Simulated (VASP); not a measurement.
# From one sheet to two: 1T-TiTe2 monolayer

What are the lattice, gap and band positions of 1T-TiTe2 monolayer, and what does a second sheet change?

Main program and level: VASP 6.6.1; optB86b-vdW, no spin polarisation; plane waves and PAW (Ti, Te), in the first sound run; inputs show where later runs differ.

### 1. Starting point

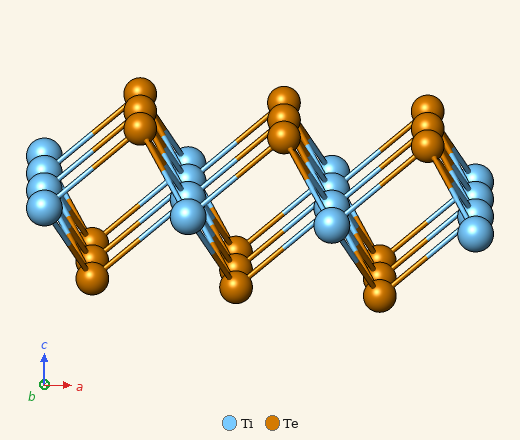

The cell as given, nearly edge on (titanium blue, tellurium orange). 3×3×1 cells are drawn. Some periodic images of atoms are drawn too.

The cell holds 3 atoms: 1 Ti and 2 Te. Its edges and angles: a = 3.750 Å, b = 3.750 Å, c = 22.000 Å, α = 90.0°, β = 90.0°, γ = 120.0°. Vacuum lies along c.

As a file:

```
Ti Te
1.0
     3.75000    0.00000    0.00000
    -1.87500    3.24760    0.00000
     0.00000    0.00000   22.00000
Ti Te
1 2
Cartesian
  0.0000 0.0000 11.0000
  0.0000 2.1651 9.2000
  1.8750 1.0825 12.8000
```

### 2. Relaxing the monolayer

The sheet's cell relaxes in its plane with the atoms, while the vacuum is kept.

Contents of INCAR:

```
SYSTEM = TiTe2
PREC = Normal
ENCUT = 350
EDIFF = 1E-06
NELM = 120
ISMEAR = 0
SIGMA = 0.03
LREAL = .FALSE.
ALGO = Normal
GGA = MK
AGGAC = 0
LUSE_VDW = .TRUE.
PARAM1 = 0.1234
PARAM2 = 1
LASPH = .TRUE.
NBANDS = 14
LORBIT = 11
LWAVE = .FALSE.
LCHARG = .FALSE.
KPAR = 4
IBRION = 2
NSW = 50
ISIF = 3
EDIFFG = -0.015
POTIM = 0.4
IDIPOL = 3
LDIPOL = .TRUE.
DIPOL = 0.5 0.5 0.5
LATTICE_CONSTRAINTS = .TRUE. .TRUE. .FALSE.
```

Contents of POSCAR:

```
TiTe2
1.0
    3.7500000000      0.0000000000      0.0000000000
   -1.8750000000      3.2475952642      0.0000000000
    0.0000000000      0.0000000000     22.0000000000
Ti Te
1 2
Direct
    0.0000000000      0.0000000000      0.5000000000
    0.3333333333      0.6666666667      0.4181818182
    0.6666666667      0.3333333333      0.5818181818
```

Contents of KPOINTS:

```
Automatic mesh
0
Gamma
9 9 1
0 0 0
```

Potentials, in the order of the species: Ti and Te (PBE family, release 64).

The run is started by

```
$ mpirun -np 4 vasp_std
```

What it wrote:

```text
[banner, memory and clock lines left out]
running    4 mpi-ranks, on    1 nodes
 distrk:  each k-point on    1 cores,    4 groups
 distr:  one band on    1 cores,    1 groups

 POSCAR found type information on POSCAR TiTe
 POSCAR found :  2 types and       3 ions
|                                                                             |
|               ----> ADVICE to this user running VASP <----                  |
|                                                                             |
|     You have switched on vdW-DFT.                                           |
|     This routine was written and supplied by Jiri Klimes. We recommend      |
|     that you carefully read and cite the following publications:            |
|       J. Klimes, D.R. Bowler, A. Michelides                                 |
|          J. Phys.: Cond Matt. 22 022201 (2010)                              |
|       J. Klimes, D.R. Bowler, A. Michelides                                 |
|          Phys. Rev. B. 83, 195131 (2011)                                    |
|     and references therein.                                                 |
|                                                                             |

|                                                                             |
|               ----> ADVICE to this user running VASP <----                  |
|                                                                             |
|     You enforced a specific xc type in the INCAR file but a different       |
|     [... a line on the potential file left out ...]
|     I HOPE YOU KNOW WHAT YOU ARE DOING!                                     |
|                                                                             |

 LDA part: xc-table for (Slater+PW92), standard interpolation
 POSCAR, INCAR and KPOINTS ok, starting setup
 FFT: planning ... GRIDC
 FFT: planning ... GRID_SOFT
 FFT: planning ... GRID
 WAVECAR not read
 entering main loop
       N       E                     dE             d eps       ncg     rms          rms(c)
DAV:   1     0.904558561249E+02    0.90456E+02   -0.37419E+03   336   0.584E+02
DAV:   2    -0.360368940370E+01   -0.94060E+02   -0.86491E+02   508   0.133E+02
DAV:   3    -0.126877329436E+02   -0.90840E+01   -0.88411E+01   436   0.483E+01
DAV:   4    -0.129735187568E+02   -0.28579E+00   -0.28517E+00   482   0.984E+00
DAV:   5    -0.129821011000E+02   -0.85823E-02   -0.85820E-02   498   0.183E+00    0.128E+01
DAV:   6    -0.133996623761E+02   -0.41756E+00   -0.78383E+00   440   0.324E+01    0.156E+01
DAV:   7    -0.113945420014E+02    0.20051E+01   -0.13273E+01   422   0.506E+01    0.827E+00
DAV:   8    -0.108974920555E+02    0.49705E+00   -0.17987E+00   336   0.745E+00    0.454E+00
DAV:   9    -0.105075506955E+02    0.38994E+00   -0.33702E-01   410   0.703E+00    0.150E+00
DAV:  10    -0.104999542378E+02    0.75965E-02   -0.30873E-02   426   0.111E+00    0.711E-01
DAV:  11    -0.104928946081E+02    0.70596E-02   -0.26790E-02   416   0.191E+00    0.292E-01
DAV:  12    -0.104914511609E+02    0.14434E-02   -0.34042E-03   372   0.805E-01    0.167E-01
DAV:  13    -0.104905975085E+02    0.85365E-03   -0.51852E-04   390   0.153E-01    0.718E-02
DAV:  14    -0.104902307941E+02    0.36671E-03   -0.96303E-05   416   0.605E-02    0.300E-02
DAV:  15    -0.104898684060E+02    0.36239E-03   -0.10116E-04   394   0.544E-02    0.321E-02
DAV:  16    -0.104896098339E+02    0.25857E-03   -0.93278E-05   378   0.109E-01    0.256E-02
DAV:  17    -0.104895606484E+02    0.49185E-04   -0.16180E-05   336   0.216E-02    0.204E-02
DAV:  18    -0.104895890801E+02   -0.28432E-04   -0.35402E-05   342   0.319E-02    0.888E-03
DAV:  19    -0.104896171850E+02   -0.28105E-04   -0.47952E-06   378   0.167E-02    0.405E-03
DAV:  20    -0.104896562320E+02   -0.39047E-04   -0.81798E-06   360   0.984E-03    0.341E-03
DAV:  21    -0.104896580988E+02   -0.18668E-05   -0.49209E-07   338   0.691E-03    0.213E-03
DAV:  22    -0.104896582353E+02   -0.13648E-06   -0.11260E-07   312   0.270E-03
   1 F= -.10489658E+02 E0= -.10489087E+02  d E =-.104897E+02
 curvature:   0.00 expect dE= 0.000E+00 dE for cont linesearch  0.000E+00
 trial: gam= 0.00000 g(F)=  0.246E-01 g(S)=  0.562E-01 ort = 0.000E+00 (trialstep = 0.100E+01)
 search vector abs. value=  0.808E-01
 bond charge predicted
       N       E                     dE             d eps       ncg     rms          rms(c)
DAV:   1    -0.105936604784E+02   -0.10400E+00   -0.23869E+00   336   0.839E+00    0.164E+00
DAV:   2    -0.105855755928E+02    0.80849E-02   -0.19893E-01   420   0.557E+00    0.190E+00
DAV:   3    -0.105421174745E+02    0.43458E-01   -0.48246E-02   388   0.331E+00    0.666E-01
DAV:   4    -0.105322927447E+02    0.98247E-02   -0.21397E-02   348   0.679E-01    0.216E-01
DAV:   5    -0.105319583782E+02    0.33437E-03   -0.11968E-03   384   0.281E-01    0.176E-01
DAV:   6    -0.105319007438E+02    0.57634E-04   -0.15896E-04   456   0.162E-01    0.155E-01
DAV:   7    -0.105318102628E+02    0.90481E-04   -0.19739E-04   402   0.144E-01    0.517E-02
DAV:   8    -0.105318083458E+02    0.19171E-05   -0.16017E-05   362   0.403E-02    0.235E-02
DAV:   9    -0.105318151735E+02   -0.68277E-05   -0.41772E-06   336   0.120E-02    0.433E-03
DAV:  10    -0.105318227466E+02   -0.75731E-05   -0.83036E-07   302   0.461E-03    0.663E-03
DAV:  11    -0.105318345290E+02   -0.11782E-04   -0.21498E-06   306   0.572E-03    0.415E-03
DAV:  12    -0.105318402560E+02   -0.57271E-05   -0.82660E-07   320   0.354E-03    0.317E-03
DAV:  13    -0.105318460554E+02   -0.57993E-05   -0.18830E-06   306   0.434E-03    0.982E-04
DAV:  14    -0.105318470895E+02   -0.10341E-05   -0.28444E-07   300   0.165E-03    0.716E-04
DAV:  15    -0.105318475741E+02   -0.48464E-06   -0.51071E-08   258   0.843E-04
   2 F= -.10531848E+02 E0= -.10531276E+02  d E =-.421893E-01
[...]
3 F= -.10531856E+02 E0= -.10531285E+02  d E =-.421979E-01
[...]
4 F= -.10533933E+02 E0= -.10533362E+02  d E =-.207683E-02
[...]
5 F= -.10536610E+02 E0= -.10536039E+02  d E =-.475385E-02
 curvature:  -2.02 expect dE=-0.264E-03 dE for cont linesearch -0.237E-03
 ZBRENT: extrapolating
 opt :   4.2656  next Energy=   -10.536864 (dE=-0.501E-02)
 bond charge predicted
       N       E                     dE             d eps       ncg     rms          rms(c)
DAV:   1    -0.105371089335E+02   -0.49991E-03   -0.40484E-02   336   0.108E+00    0.859E-02
DAV:   2    -0.105369831390E+02    0.12579E-03   -0.16037E-03   386   0.242E-01    0.634E-02
DAV:   3    -0.105369166785E+02    0.66461E-04   -0.13168E-04   384   0.138E-01    0.407E-02
DAV:   4    -0.105368837612E+02    0.32917E-04   -0.59118E-05   402   0.875E-02    0.240E-02
DAV:   5    -0.105368680552E+02    0.15706E-04   -0.45595E-05   348   0.785E-02    0.258E-02
DAV:   6    -0.105368659310E+02    0.21242E-05   -0.62771E-06   378   0.284E-02    0.840E-03
DAV:   7    -0.105368653959E+02    0.53508E-06   -0.16771E-06   292   0.751E-03
   6 F= -.10536865E+02 E0= -.10536294E+02  d E =-.500922E-02
 curvature:  -2.17 expect dE=-0.167E-04 dE for cont linesearch -0.263E-08
 trial: gam=-0.00621 g(F)=  0.119E-05 g(S)=  0.650E-05 ort = 0.170E-05 (trialstep = 0.166E+01)
 search vector abs. value=  0.776E-05
 reached required accuracy - stopping structural energy minimisation
```

The job ended after 4.2 min (4 MPI ranks of AMD EPYC 7R43, shared host; peak memory 1.5 GiB; 17 min of CPU time).

The logs omit lines about the potential files and the build; timing stands in the text.

OUTCAR, selected parts (step 2):

```text
ion  position               nearest neighbor table
   1  0.000  0.000  0.500-   2 2.82   3 2.82   3 2.82   2 2.82   3 2.82   2 2.82
   2  0.333  0.667  0.418-   1 2.82   1 2.82   1 2.82
   3  0.667  0.333  0.582-   1 2.82   1 2.82   1 2.82

  LATTYP: Found a hexagonal cell.
 ALAT       =     3.7500000000
 C/A-ratio  =     5.8666666667

 Subroutine GETGRP returns: Found 12 space group operations
 (whereof 12 operations were pure point group operations)

The static configuration has the point symmetry D_3d.

 Found     12 irreducible k-points:

   k-points           NKPTS =     12   k-points in BZ     NKDIM =     12   number of bands    NBANDS=     14

   dimension x,y,z NGX =    18 NGY =   18 NGZ =  108
   dimension x,y,z NGXF=    36 NGYF=   36 NGZF=  216

   ENCUT  =  350.0 eV  25.72 Ry    5.07 a.u.   5.72  5.72 33.56*2*pi/ulx,y,z

   NELECT =      16.0000    total number of electrons

 k-points in reciprocal lattice and weights: Automatic mesh
   0.00000000  0.00000000  0.00000000       0.012
   0.11111111 -0.00000000  0.00000000       0.074
   0.22222222 -0.00000000  0.00000000       0.074
   0.33333333  0.00000000  0.00000000       0.074
   0.44444444 -0.00000000  0.00000000       0.074
   0.11111111  0.11111111  0.00000000       0.074
   0.22222222  0.11111111  0.00000000       0.148
   0.33333333  0.11111111  0.00000000       0.148
   0.44444444  0.11111111  0.00000000       0.074
   0.22222222  0.22222222  0.00000000       0.074
   0.33333333  0.22222222  0.00000000       0.148
   0.33333333  0.33333333  0.00000000       0.025

 dipolmoment           0.000000      0.000000     -0.000000 electrons x Angstroem

 average (electrostatic) potential at core
       1 -32.0622       2 -95.7468       3 -95.7468

 E-fermi :  -1.7816

 k-point     1 :       0.0000    0.0000    0.0000
  band No.  band energies     occupation
    ...
      2     -13.0727      2.00000
      3      -6.0378      2.00000
      4      -3.2869      2.00000
      5      -3.1531      2.00000
      6      -3.1531      2.00000
      7      -1.3151      0.00000
      8      -1.3151      0.00000
      9      -1.2976      0.00000
     10      -0.4396      0.00000
     11      -0.4396      0.00000
    ...

 k-point     2 :       0.1111   -0.0000    0.0000
  band No.  band energies     occupation
    ...
      3      -5.8765      2.00000
      4      -3.8441      2.00000
      5      -3.1359      2.00000
      6      -2.7994      2.00000
      7      -2.0560      2.00000
      8      -1.6326      0.00000
      9      -1.3394      0.00000
     10      -0.5280      0.00000
     11      -0.2693      0.00000
     12       0.9746      0.00000
    ...

 k-point     3 :       0.2222   -0.0000    0.0000
  band No.  band energies     occupation
    ...
      4      -4.5817      2.00000
      5      -3.7041      2.00000
      6      -3.1507      2.00000
      7      -2.7454      2.00000
      8      -2.0636      2.00000
      9      -1.5256      0.00000
     10      -0.4658      0.00000
     11      -0.2360      0.00000
     12       0.4373      0.00000
     13       1.3046      0.00000
    ...

Total vdW correction in eV:      3.6503240

  Total        0.0158950      0.0158950      0.0015198      0.0000000      0.0000000     -0.0000000
  in kB        0.0975019      0.0975019      0.0093227      0.0000000      0.0000000     -0.0000000
  external PRESSURE =       0.0681089 kB  Pullay stress =       0.0000000 kB

  energy-cutoff  :      350.00
  volume of cell :      261.19
      direct lattice vectors                 reciprocal lattice vectors
     3.702562726  0.000000000  0.000000000     0.270083203  0.155932610  0.000000000
    -1.851281363  3.206513380  0.000000000     0.000000000  0.311865220  0.000000000
     0.000000000  0.000000000 22.000000000     0.000000000  0.000000000  0.045454545

 POSITION                                       TOTAL-FORCE (eV/Angst)
 -----------------------------------------------------------------------------------
      3.70256      0.00000     11.00000         0.000000      0.000000      0.000000
     -0.00000      2.13768      9.24855        -0.000000     -0.000000     -0.003922
      1.85128      1.06884     12.75145         0.000000      0.000000      0.003922
 -----------------------------------------------------------------------------------
    total drift:                               -0.000000      0.000000     -0.000000

  FREE ENERGIE OF THE ION-ELECTRON SYSTEM (eV)
  ---------------------------------------------------
  free  energy   TOTEN  =       -10.5368653959 eV

  energy  without entropy=      -10.5357227097  energy(sigma->0) =      -10.53629405

Total vdW correction in eV:      3.6503618

 reached required accuracy - stopping structural energy minimisation

 vacuum level on the upper side and lower side of the slab         2.496         2.496

 total charge
# of ion       s       p       d       tot
------------------------------------------
    1        0.392   0.596   2.388   3.376
    2        1.387   2.001   0.035   3.423
    3        1.387   2.001   0.035   3.423
--------------------------------------------------
tot          3.166   4.597   2.458  10.221

[... 3 further parts left out ...]
```

CONTCAR:

```
TiTe2
   1.00000000000000
     3.7025627264238765    0.0000000000000000    0.0000000000000000
    -1.8512813632119383    3.2065133801964802    0.0000000000000000
     0.0000000000000000    0.0000000000000000   22.0000000000000000
  Ti              Te
     1     2
Direct
     1.0000000000000000    0.0000000000000000    0.5000000000000000
     0.3333333332999970    0.6666666667000030    0.4203885227484943
     0.6666666667000030    0.3333333332999970    0.5796114772515056
```

This run has no spin polarisation, although Ti can carry a moment. The PAW data sets were made with PBE, which is usual practice but a small mismatch for other functionals. The data set Ti keeps the semicore shell frozen, which is cheaper and a little less accurate. The run keeps the 12 symmetry operations of its start, so it cannot find a distortion of lower symmetry.

Step by step:

```
step  energy less that of the first step (eV)  largest force (eV/Å)  pressure (GPa)  volume (Å³)
   1                                   0.0000                0.5643           -1.00       267.93
   2                                  -0.0422                0.1528           -0.06       257.84
   3                                  -0.0422                0.1459           -0.04       257.70
   4                                  -0.0443                0.1114           -0.03       258.52
   5                                  -0.0470                0.0303            0.00       260.40
   6                                  -0.0472                0.0039            0.01       261.19
```

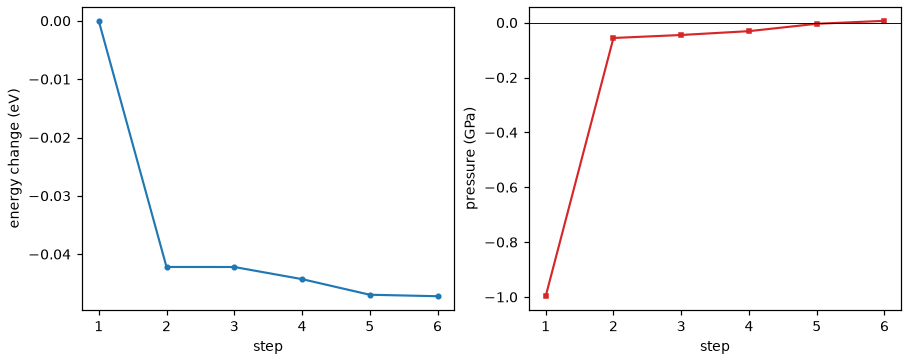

Energy and pressure along the relaxation.

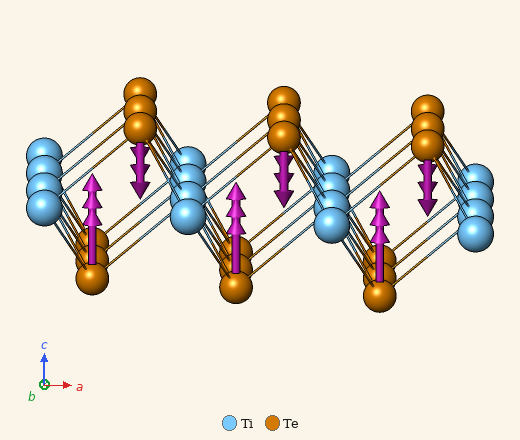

Displacements in the relaxation, exaggerated, measured against the changing cell; the longest in the cell stands for 0.05 Å. 3×3×1 cells are drawn. Some periodic images of atoms are drawn too.

```csv
cell as run,before,after,change
a (Å),3.750,3.703,-1.3 %
b (Å),3.750,3.703,-1.3 %
```

The atoms that moved most (Å, along periodic axes as changes of fractional coordinates times the final cell, across vacuum about the mean position):

```
atom     dx     dy      dz  length
 Te3  0.000  0.000  -0.049   0.049
 Te2  0.000  0.000   0.049   0.049
```

The relaxed structure:

```xyz
3
Lattice="3.7026 0.0000 0.0000 -1.8513 3.2065 0.0000 0.0000 0.0000 22.0000" Properties=species:S:1:pos:R:3
Ti    0.0000    0.0000   11.0000
Te    0.0000    2.1377    9.2485
Te    1.8513    1.0688   12.7515
```

Numbers from this step:

```
electronic steps        : 69
electrons               : 16
free energy (TOTEN)     : -10.54 eV
energy at zero smearing : -10.54 eV
Fermi energy            : -1.782 eV
metallic                : yes
dipole moment           : 0, 0, 0 e·Å
```

The run ended after 6 ionic steps, 0.047 eV below its first step, once forces and stress met EDIFFG = -0.015.

(Continued in part 2 of 5.)

[Lines on the potential files, build, host, timing and source positions are cut from VASP's logs without a mark.]

[Logs are printed without paths, hosts, clocks, repeated set-up lines and the standing remarks that a program may print on its own settings, such as how far it seeks lower states.]

[Hosts, paths, dates, database ids (printed as entryN), source tags and the programs' standing remarks are cut or masked in the printed files.]

[Runs that stopped without an error message from VASP are left out.]

[In band tables of VASP the shares of atoms and orbitals are scaled to a sum of 1 inside the atoms' spheres.]
